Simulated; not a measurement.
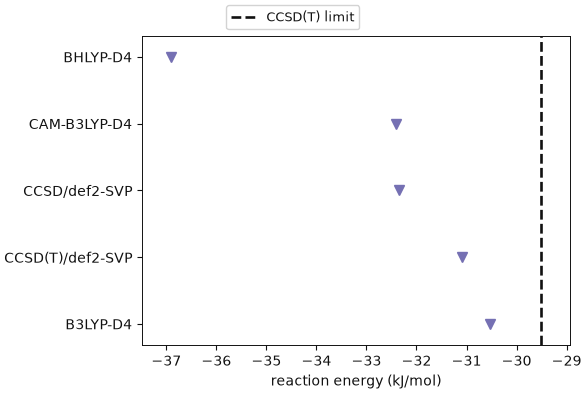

Electronic reaction energy of SnGeH₅Cl ([Cl][SnH2][GeH3]) + HI (I) → GeH₃I ([GeH3][I]) + SnH₃Cl ([Cl][SnH3]) (SMILES in brackets) at several levels (functionals in def2-TZVPP unless a basis is named), isolated molecules at PBE0-D4 triple-zeta geometries, minima by their frequencies, no zero-point or thermal terms. The line is frozen-core CCSD(T) at the basis limit (MP2 extrapolated from triple and quadruple zeta, plus CCSD(T) less MP2 in a smaller set). The distance of CCSD/def2-SVP and CCSD(T)/def2-SVP to the limit includes basis error. Core potentials past Kr.

Question: Which level comes closest to the line (CCSD(T) limit), and which misses most?

Answer: Closest B3LYP-D4 (−30.5 kJ/mol), against −29.5 kJ/mol; farthest BHLYP-D4 (−36.9 kJ/mol).

Question: Give the values.

Answer:
| level | kJ/mol | less CCSD(T) limit |
| --- | --- | --- |
| BHLYP-D4 | −36.9 | −7.4 |
| CAM-B3LYP-D4 | −32.4 | −2.9 |
| CCSD/def2-SVP | −32.4 | −2.8 |
| CCSD(T)/def2-SVP | −31.1 | −1.6 |
| B3LYP-D4 | −30.5 | −1.0 |
| CCSD(T) limit | −29.5 | 0.0 |

Note: no scalar relativity up to krypton; outer-core shells are correlated without core-valence functions, which makes the correlated values less sure; spin-orbit coupling is left out, and with Sn and I it can shift these values.
